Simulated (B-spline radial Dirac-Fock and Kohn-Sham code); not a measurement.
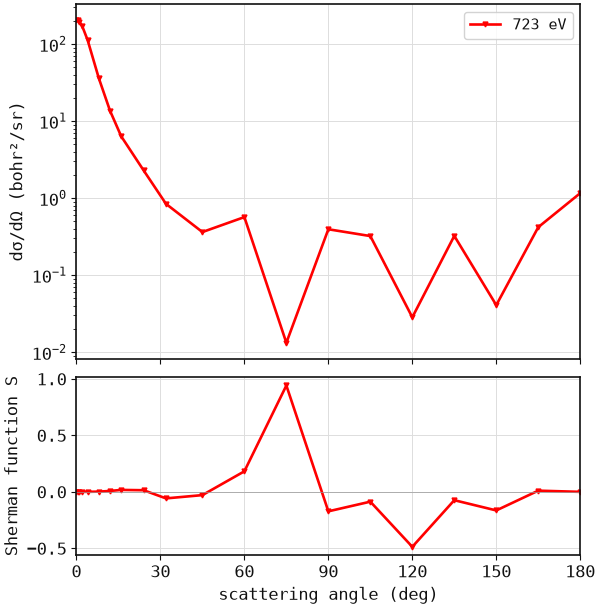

Differential cross section for elastic electron scattering and the Sherman function against angle at 723 eV, computed at the marked angles. The figure is for neutral nobelium. The calculation used Dirac partial waves in the static Dirac–Fock field with Furness–McCarthy exchange, no polarisation or absorption (a radial B-spline solver).

### Where are the minima at 723 eV?

Near 45° (0.36 bohr²/sr), 75° (0.013 bohr²/sr), 120° (0.028 bohr²/sr) and 150° (0.041 bohr²/sr), to the spacing of the grid.
